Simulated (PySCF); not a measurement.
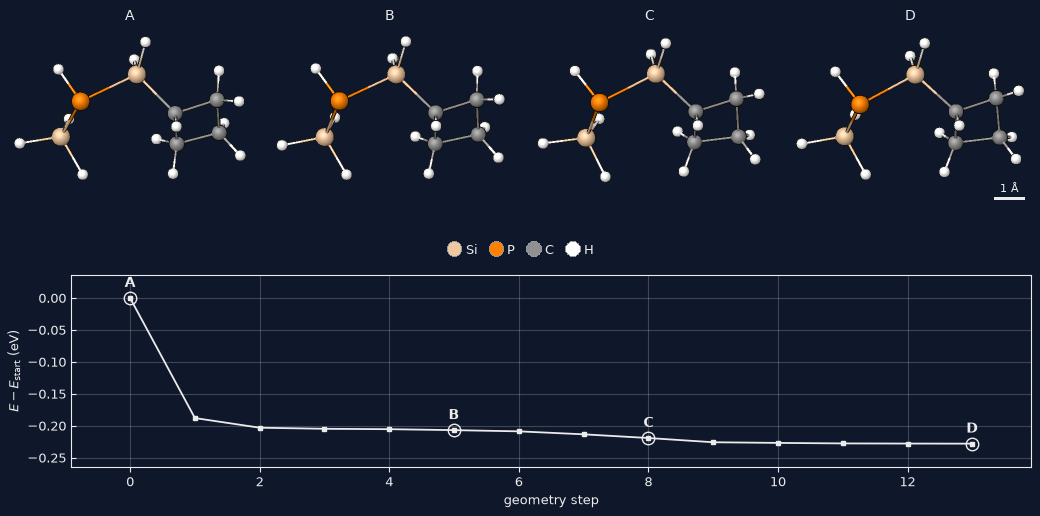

Frames of a relaxation of C₄H₁₃PSi₂, marked on the history of the run. A ball-and-stick model, seen at a tilt.

The start comes from GFN2-xTB. Its atoms were then displaced at random by about 0.01 Å.

These are results of PySCF, PBE0-D3(BJ)/def2-SVP geometry optimisation, gas phase, not measurements. 

> What happens along the run?

Over 13 geometry steps the energy falls by 0.228 eV. The largest move after the best rigid fit is that of an H atom, 0.56 Å. Largest moves by element: H 0.56 Å, C 0.20 Å, P 0.19 Å, Si 0.15 Å. Some distances before and after: H–P 1.370 → 1.430 Å, H–Si 1.438 → 1.494 Å, H–Si 1.455 → 1.500 Å, P–Si 2.219 → 2.261 Å. Bond angles that change, for instance: Si–P–Si 103.9° → 98.3°, Si–C–C 114.7° → 118.7°, C–C–H 114.4° → 118.1°. From step 0 to 5: an H atom moves most (0.21 Å), energy −0.207 eV. From step 5 to 8: an H atom moves most (0.32 Å), energy −0.012 eV. From step 8 to 13: an H atom moves most (0.20 Å), energy −0.009 eV.

Time and hardware: the PBE0-D3(BJ)/def2-SVP geometry optimisation behind this (20 atoms in its input) took 9.7 min (wall time) on one thread of Intel Xeon at 2.5 GHz, with a peak memory of 0.76 GiB. The host was shared with other jobs.
